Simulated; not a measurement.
**C2F2S (SMILES FC(F)=C=S) (triplet): density, localisation and related maps**

Input file:

```
crystal:
  periodic: [false, false, false]
  atoms:
    - {symbol: C, position_ang: [-0.549834, -0.118293, -0.274578]}
    - {symbol: C, position_ang: [0.587178, 0.541373, 0.021134]}
    - {symbol: F, position_ang: [0.617027, 1.738669, 0.559490]}
    - {symbol: F, position_ang: [1.821728, 0.111672, -0.172815]}
    - {symbol: S, position_ang: [-0.957967, -1.535741, -0.912091]}
basis:
  gaussian:
    orbitals: def2-TZVPD
magnetization:
  spin_polarized: true
  initial_magnetization: 2
hamiltonian:
  xc: pbe0
output: {forces: true, orbitals: {seedname: orbitals}}
```

Command:

```sh
dft run input.yaml --threads 2 --pin off --max-ram 4350MiB --events-out events.jsonl --progress --plain --runs-dir runs
```

Geometry: B3LYP-D3(BJ)/6-311G**.

Computed with an electronic-structure code, isolated molecule in a Gaussian basis; Kohn-Sham density functional theory, functional PBE0.

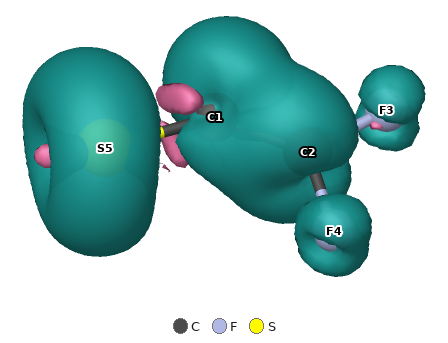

Figure 1. Isosurfaces of the spin density (α minus β) at +0.03 (teal) and −0.03 e/Å³ (pink), seen at a tilt.

Question: Describe the spin distribution.

Answer: The unpaired spin (2 electrons) lies mostly on S5 (about 0.9), C1 (about 0.5), C2 (about 0.4), F4 (about 0.1) and F3 (about 0.1), in electrons by Hirshfeld's partition.

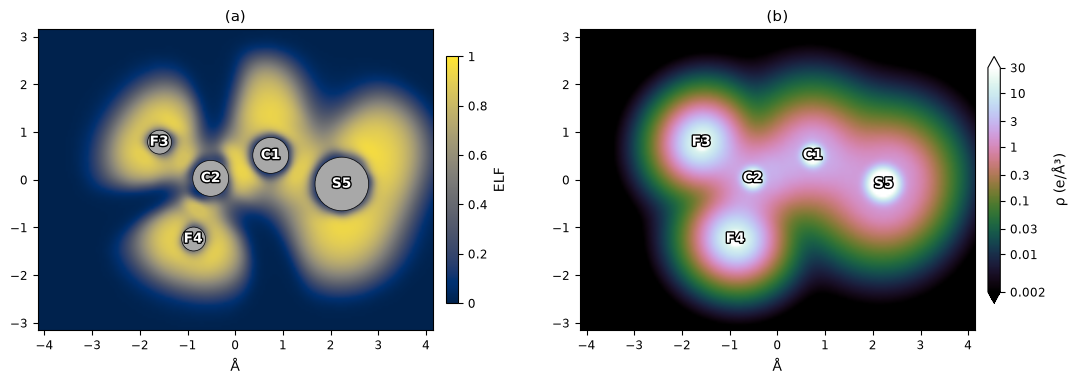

Figure 2. (a) ELF; (b) electron density on the molecular plane. Grey discs cover the atomic cores in the ELF map.

Question: What does the map show?

Answer:
- The section cuts through C, F and S sites.
- C–F (1.31 Å): ρ at the midpoint is about 2.5 e/Å³; the ELF peaks at about 0.85 between the atoms; a shared but strongly polarised pair.
- C–C (1.35 Å): the density is about 2.3 e/Å³ at the midpoint; the ELF peaks at about 0.90 between the atoms (a covalent bond).
- C–S (1.61 Å): the density is about 1.7 e/Å³ at the midpoint; the ELF peaks at about 0.90 between the atoms, as expected for localised, covalent bonding.
- The ELF also peaks beside F4, S5, F3 and C1, away from the bonds: non-bonding electrons, paired or unpaired.

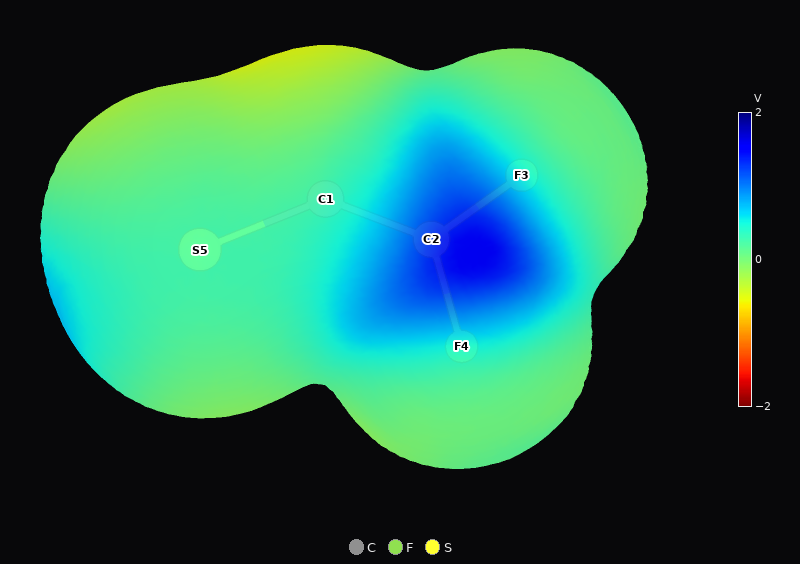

Figure 3. The molecular electrostatic potential painted on the density surface at 0.002 e/bohr³, seen across its widest extent; the colour scale runs from red (negative) to blue (positive).

Question: Describe the electrostatic potential map.

Answer: The most negative region (about −0.5 V) lies over C1, the most positive (about +1.5 V) over the π face of C2.

Question: What dipole moment does the calculation give?

Answer: Its dipole moment is 0.51 D.

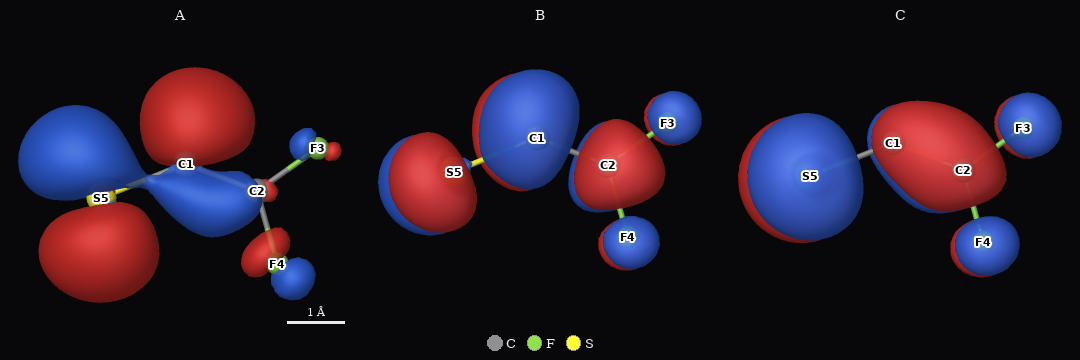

Figure 4. Three frontier orbitals at ±0.1 Å⁻³ᐟ² (blue and red are the two phases), in no order.

Question: Which picture is the HOMO−1, the HOMO and the LUMO? All are α orbitals.

Answer: C is the HOMO−1 (α) (−7.50 eV). By Hirshfeld shares it lies mainly on S5 (about 40 %), C2 (about 25 %), C1 (about 15 %), F3 (about 10 %) and F4 (about 10 %); it changes sign across the molecular plane (π type); π-bonding across C1–C2; π-antibonding (a node) across C1–S5 and C2–F3. A is the HOMO (α) (−6.61 eV). By Hirshfeld shares it lies mainly on S5 (about 50 %), C1 (about 35 %) and C2 (about 10 %); it is symmetric in the molecular plane (an in-plane orbital: σ, lone-pair or in-plane π type). B is the LUMO (α) (−0.55 eV). Its weight (Hirshfeld) is mainly on C1 (about 35 %), C2 (about 30 %) and S5 (about 25 %); it changes sign across the molecular plane (π type); π-antibonding (a node) across C1–C2 and C1–S5.

Question: What is the gap between the highest occupied and lowest empty α orbitals?

Answer: 6.06 eV between the orbital energies.

Timing: the run behind this (5 atoms in its input) took 8.4 s of wall time on 2 threads of Arm Neoverse V1. The host was shared with other jobs. The program was a development build.
